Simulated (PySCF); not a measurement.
## Geometry relaxation, with input and output: GaF (charge +1)

System: GaF, charge +1, multiplicity 2.
Method: HF/3-21G, UHF (PySCF 2.14.0).

The atoms were displaced at random from an optimised geometry. The geometry is that of the parent species in another charge or spin state. Figures and captions count atoms from 1; the log counts them from 0 in places.

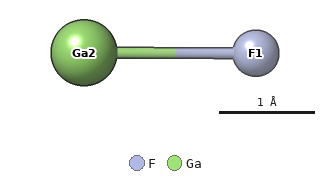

Fig. 1: The starting structure (ball-and-stick view, seen at a tilt; atoms are numbered from 1 in the order of the input). Sticks mark near contacts. Bond lengths as drawn: F–Ga 1.84 Å.

**Input file (job.py)**
```python
import numpy
from pyscf import gto, scf, symm
from pyscf.hessian import thermo
from pyscf.geomopt.geometric_solver import kernel as optimise

mol = gto.M(
    atom='''
F   -0.014897  -0.028690  -0.027107
Ga   0.023266  -0.020948   1.807633
''',
    spin=1,
    basis='3-21g',
    charge=1,
    max_memory=1860,
    verbose=3,
)

calc0 = scf.UHF(mol)
calc0.conv_tol = 1e-10
calc0 = calc0.newton()
converged, mol_eq = optimise(calc0, maxsteps=80)
print('converged:', converged)
print(mol_eq.tostring())

calc0.reset(mol_eq)
mol = mol_eq
calc0.kernel()
etot = calc0.e_tot
print('E(%s) = %.9f' % ('HF', etot))
hess = calc0.Hessian().kernel()
modes = thermo.harmonic_analysis(mol, hess)
print('frequencies (1/cm)', numpy.round(modes['freq_wavenumber'], 1))
symm.geom.TOLERANCE = 1e-3  # for the symmetry number
th = thermo.thermo(calc0, modes['freq_au'], 298.15, 101325)
thermo.dump_thermo(mol, th)
```

Command:
```bash
OMP_NUM_THREADS=1 python job.py
```

**What the program printed**
```
#|     Arguments passed to driver run_optimizer():      |#
customengine              <pyscf.geomopt.geometric_solver.PySCFEngine object>
maxiter                   80
----------------------------------------------------------
Custom engine selected.
Bonds will be generated from interatomic distances less than 1.20 times sum of covalent radii
6 internal coordinates being used (instead of 6 Cartesians)
Internal coordinate system (atoms numbered from 1):
Distance 1-2
Translation-X 1-2
Translation-Y 1-2
Translation-Z 1-2
Rotation-A 1-2
Rotation-B 1-2
Rotation-C 1-2
<class 'geometric.internal.Distance'> : 1
<class 'geometric.internal.TranslationX'> : 1
<class 'geometric.internal.TranslationY'> : 1
<class 'geometric.internal.TranslationZ'> : 1
<class 'geometric.internal.RotationA'> : 1
<class 'geometric.internal.RotationB'> : 1
<class 'geometric.internal.RotationC'> : 1
> ===== Optimization Info: ====
> Job type: Energy minimization
> Maximum number of optimization cycles: 80
> Initial / maximum trust radius (Angstrom): 0.100 / 0.300
> Convergence Criteria:
> Will converge when all 5 criteria are reached:
>  |Delta-E| < 1.00e-06
>  RMS-Grad  < 3.00e-04
>  Max-Grad  < 4.50e-04
>  RMS-Disp  < 1.20e-03
>  Max-Disp  < 1.80e-03
> === End Optimization Info ===

Geometry optimization cycle 1
Cartesian coordinates (Angstrom)
 Atom        New coordinates             dX        dY        dZ
   F  -0.014897  -0.028690  -0.027107    0.000000  0.000000  0.000000
  Ga   0.023266  -0.020948   1.807633   -0.000000  0.000000  0.000000

WARN: Mole.unit (angstrom) is changed to Bohr

WARN: HOMO -0.365054123134704 >= LUMO -0.365054123134704

converged SCF energy = -2012.45933779976  <S^2> = 0.7816483  2S+1 = 2.0314018
--------------- SecondOrderUHF_Scanner gradients ---------------
         x                y                z
0 F    -0.0014993269    -0.0003041634    -0.0720822511
1 Ga     0.0014993269     0.0003041634     0.0720822511
----------------------------------------------
cycle 1: E = -2012.4593378  dE = -2012.46  norm(grad) = 0.101963
Step    0 : Gradient = 7.210e-02/7.210e-02 (rms/max) Energy = -2012.4593377998
Hessian Eigenvalues: 5.00000e-02 5.00000e-02 5.00000e-02 ... 5.00000e-02 5.00000e-02 2.35322e-01

Geometry optimization cycle 2
Cartesian coordinates (Angstrom)
 Atom        New coordinates             dX        dY        dZ
   F  -0.013211  -0.028348   0.053940    0.001686  0.000342  0.081047
  Ga   0.021580  -0.021290   1.726586   -0.001686 -0.000342 -0.081047
converged SCF energy = -2012.47423180932  <S^2> = 0.75660869  2S+1 = 2.0065978
--------------- SecondOrderUHF_Scanner gradients ---------------
         x                y                z
0 F    -0.0001160808    -0.0000235489    -0.0055807479
1 Ga     0.0001160808     0.0000235489     0.0055807479
----------------------------------------------
cycle 2: E = -2012.47423181  dE = -0.014894  norm(grad) = 0.00789415
Step    1 : Displace = 8.107e-02/8.107e-02 (rms/max) Trust = 1.000e-01 (=) Grad = 5.582e-03/5.582e-03 (rms/max) E (change) = -2012.4742318093 (-1.489e-02) Quality = 1.349
Hessian Eigenvalues: 5.00000e-02 5.00000e-02 5.00000e-02 ... 5.00000e-02 5.00000e-02 2.17103e-01

Geometry optimization cycle 3
Cartesian coordinates (Angstrom)
 Atom        New coordinates             dX        dY        dZ
   F  -0.013070  -0.028319   0.060741    0.000141  0.000029  0.006801
  Ga   0.021439  -0.021319   1.719785   -0.000141 -0.000029 -0.006801
converged SCF energy = -2012.47423604211  <S^2> = 0.7560408  2S+1 = 2.0060317
--------------- SecondOrderUHF_Scanner gradients ---------------
         x                y                z
0 F     0.0001124165     0.0000228056     0.0054045840
1 Ga    -0.0001124165    -0.0000228056    -0.0054045840
----------------------------------------------
cycle 3: E = -2012.47423604  dE = -4.23279e-06  norm(grad) = 0.00764496
Step    2 : Displace = 6.803e-03/6.803e-03 (rms/max) Trust = 1.414e-01 (+) Grad = 5.406e-03/5.406e-03 (rms/max) E (change) = -2012.4742360421 (-4.233e-06) Quality = 0.059
Hessian Eigenvalues: 5.00000e-02 5.00000e-02 5.00000e-02 ... 5.00000e-02 5.00000e-02 4.27353e-01

Geometry optimization cycle 4
Cartesian coordinates (Angstrom)
 Atom        New coordinates             dX        dY        dZ
   F  -0.013139  -0.028333   0.057395   -0.000070 -0.000014 -0.003346
  Ga   0.021508  -0.021305   1.723131    0.000070  0.000014  0.003346
converged SCF energy = -2012.47426926957  <S^2> = 0.75630915  2S+1 = 2.0062992
--------------- SecondOrderUHF_Scanner gradients ---------------
         x                y                z
0 F    -0.0000023868    -0.0000004842    -0.0001147472
1 Ga     0.0000023868     0.0000004842     0.0001147472
----------------------------------------------
cycle 4: E = -2012.47426927  dE = -3.32275e-05  norm(grad) = 0.000162314
Step    3 : Displace = 3.347e-03/3.347e-03 (rms/max) Trust = 3.401e-03 (-) Grad = 1.148e-04/1.148e-04 (rms/max) E (change) = -2012.4742692696 (-3.323e-05) Quality = 0.972
Hessian Eigenvalues: 5.00000e-02 5.00000e-02 5.00000e-02 ... 5.00000e-02 5.00000e-02 4.36426e-01

Geometry optimization cycle 5
Cartesian coordinates (Angstrom)
 Atom        New coordinates             dX        dY        dZ
   F  -0.013138  -0.028333   0.057465    0.000001  0.000000  0.000070
  Ga   0.021507  -0.021305   1.723061   -0.000001 -0.000000 -0.000070
converged SCF energy = -2012.47426928496  <S^2> = 0.75630333  2S+1 = 2.0062934
--------------- SecondOrderUHF_Scanner gradients ---------------
         x                y                z
0 F    -0.0000000467    -0.0000000095    -0.0000022447
1 Ga     0.0000000467     0.0000000095     0.0000022447
----------------------------------------------
cycle 5: E = -2012.47426928  dE = -1.53925e-08  norm(grad) = 3.17516e-06
```

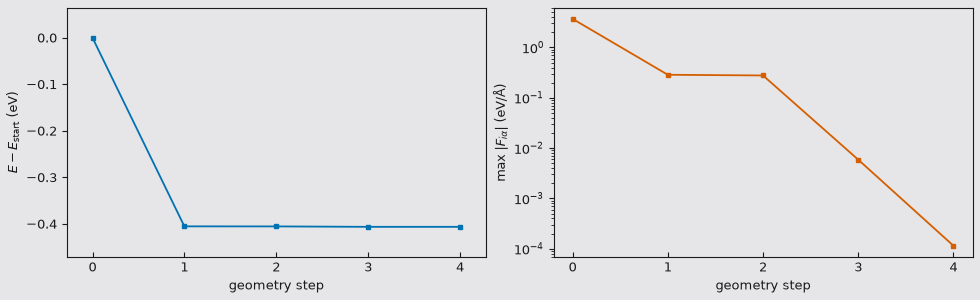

Fig. 2: Progress of the relaxation, step by step (steps are counted from 0).

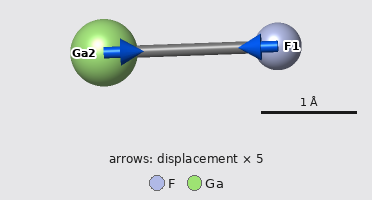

Fig. 3: The starting structure with the displacements as blue arrows, magnified 5 times (ball-and-stick view, seen at a tilt). The two geometries are laid on each other by the best rigid fit. Over 4 geometry steps the energy falls by 0.406 eV. The largest force component goes from 3.7 to 0.00012 eV/Å. The largest moves after the best rigid fit, 0.085 Å, are those of F1 and Ga2. By element the largest moves are Ga 0.085 Å, F 0.085 Å. Distances before and after: F1–Ga2 1.835 → 1.666 Å. (Atoms are counted from 1 in the order of the input.)

```
Step    4 : Displace = 6.958e-05/6.958e-05 (rms/max) Trust = 4.810e-03 (+) Grad = 2.245e-06/2.245e-06 (rms/max) E (change) = -2012.4742692850 (-1.539e-08) Quality = 1.020
Hessian Eigenvalues: 5.00000e-02 5.00000e-02 5.00000e-02 ... 5.00000e-02 5.00000e-02 4.36426e-01
Converged! =D

converged: True
F          -0.01313789       -0.02833314        0.05746474
Ga          0.02150689       -0.02130486        1.72306126

WARN: HOMO -0.343773761637375 >= LUMO -0.343773761637375

converged SCF energy = -2012.47426928495  <S^2> = 0.75630293  2S+1 = 2.006293
E(HF) = -2012.474269285
frequencies (1/cm) [870.3]
temperature 298.1500 [K]
pressure 101325.00 [Pa]
Rotational constants [GHz] inf 12.19600 12.19600
Symmetry number 1
Zero-point energy (ZPE) 0.00198 [Eh]   5205.486 [J/mol]
                           tot       elec      trans        rot        vib
Entropy [J/mol/K]       231.248      5.763    164.688     60.140      0.657
Cv [J/mol/K]             23.053      0.000     12.472      8.314      2.267
Cp [J/mol/K]             31.368      0.000     20.786      8.314      2.267
Internal energy [J/mol]                      3718.434   2478.956   5364.023
Internal energy [Eh]   -2012.46987  -2012.47427
Enthalpy [J/mol]                             6197.391   2478.956   5364.023
Enthalpy [Eh]          -2012.46892
Gibbs free energy [J/mol]                  -42904.218 -15451.832   5168.021
Gibbs free energy [Eh] -2012.49518
```

**Trajectory as extended XYZ (Å, eV, eV/Å), 5 frames, from step=0 to step=4**
```
2
Properties=species:S:1:pos:R:3:forces:R:3 step=0 energy=-54761.80835
F    -0.0149   -0.0287   -0.0271    0.0771   0.0156   3.7066
Ga    0.0233   -0.0209    1.8076   -0.0771  -0.0156  -3.7066
2
Properties=species:S:1:pos:R:3:forces:R:3 step=1 energy=-54762.21363
F    -0.0132   -0.0283    0.0539    0.0060   0.0012   0.2870
Ga    0.0216   -0.0213    1.7266   -0.0060  -0.0012  -0.2870
2
Properties=species:S:1:pos:R:3:forces:R:3 step=2 energy=-54762.21375
F    -0.0131   -0.0283    0.0607   -0.0058  -0.0012  -0.2779
Ga    0.0214   -0.0213    1.7198    0.0058   0.0012   0.2779
2
Properties=species:S:1:pos:R:3:forces:R:3 step=3 energy=-54762.21465
F    -0.0131   -0.0283    0.0574    0.0001   0.0000   0.0059
Ga    0.0215   -0.0213    1.7231   -0.0001   0.0000  -0.0059
2
Properties=species:S:1:pos:R:3:forces:R:3 step=4 energy=-54762.21465
F    -0.0131   -0.0283    0.0575    0.0000   0.0000   0.0001
Ga    0.0215   -0.0213    1.7231    0.0000   0.0000  -0.0001
```

**Summary**

| quantity | value |
| --- | --- |
| outcome | converged |
| total energy | −2012.474269 hartree |
| basis functions | 31 |
| ⟨S²⟩ | 0.756 |
| zero-point energy | 0.001983 hartree |
| wavenumbers, lowest and highest | 870 cm⁻¹ |
| hardware | 1 thread of Arm Neoverse V2, 24 GiB of memory available, shared host |
| wall time | 3.3 s |
| peak memory | 0.13 GiB |

**Notes**

The record of the run, not the program, notes: dipole of an ion depends on the origin.
